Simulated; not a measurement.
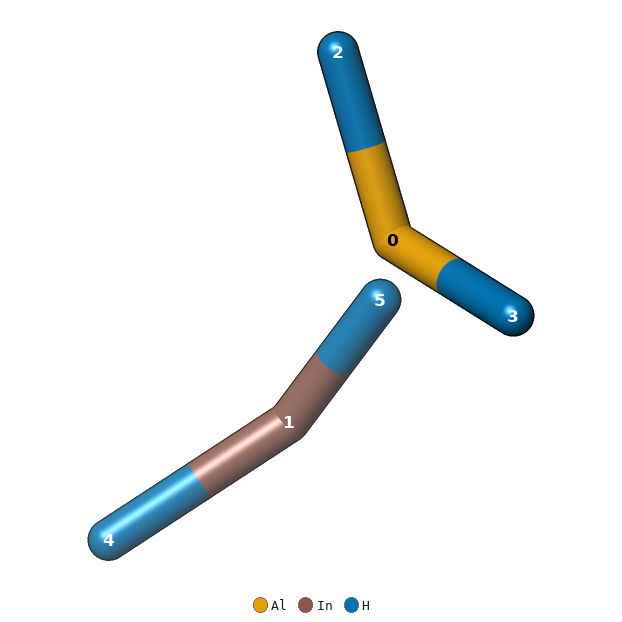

Starting geometry of the run. Atoms are numbered from 0, in the order of the input.

Input file:

```yaml
crystal:
  periodic: [false, false, false]
  atoms:
    - {symbol: Al, position_ang: [-0.468042, -1.287178, 0.078329]}
    - {symbol: In, position_ang: [0.440581, 1.211904, -0.073567]}
    - {symbol: H, position_ang: [-1.905181, -1.613373, 0.683652]}
    - {symbol: H, position_ang: [0.402342, -2.519983, -0.432419]}
    - {symbol: H, position_ang: [0.178932, 2.236818, -1.451439]}
    - {symbol: H, position_ang: [0.085107, 0.041735, 0.566607]}
basis:
  gaussian: {orbitals: def2-SVP}
hamiltonian: {xc: pbe, dispersion: d4}
relax: {f_tol: 0.03, max_steps: 250}
```

It was started with:

```sh
dft run in.yaml --threads 2 --pin off --events-out ev --progress --plain --max-ram 4352MiB
```

Result (its end):

```
741 factors; their error is unknown
mean field -11829.64715162 eV, -434.7315143992 hartree, gradient 1.8e-5 eV, S^2 0.000000; 1 other end points of the search recorded, 0 dependent functions left out
the calculation of the forces begins
reference -11829.64719236 eV, -434.7315158962 hartree; 19, 19 occupied and 45, 45 virtual orbitals, 741 factors
Total energy: -11829.75393507 eV, -434.7354386186 hartree
Atom 0 at    -0.474375    -0.924402    -0.163234 Å, force     0.011942     0.019031    -0.007704 eV/Å
Atom 1 at     0.733185     1.828534     0.106464 Å, force     0.000401     0.002756    -0.000630 eV/Å
Atom 2 at    -1.991101    -1.165719     0.304097 Å, force    -0.008025    -0.005401     0.004368 eV/Å
Atom 3 at     0.470297    -2.066079    -0.783652 Å, force    -0.000434    -0.007132     0.001261 eV/Å
Atom 4 at    -0.391194     0.478598    -1.158176 Å, force    -0.004929    -0.000890    -0.008583 eV/Å
Atom 5 at     0.386926    -0.081009     1.065664 Å, force     0.001045    -0.008365     0.011289 eV/Å
Dipole moment:     0.287201     0.665712     0.068213 e Å
```

Time and hardware: the calculation behind this (6 atoms in its input) took 17 s of wall time on 2 threads of Arm Neoverse V1. The host was shared, so the time is rough. The program was a development build.
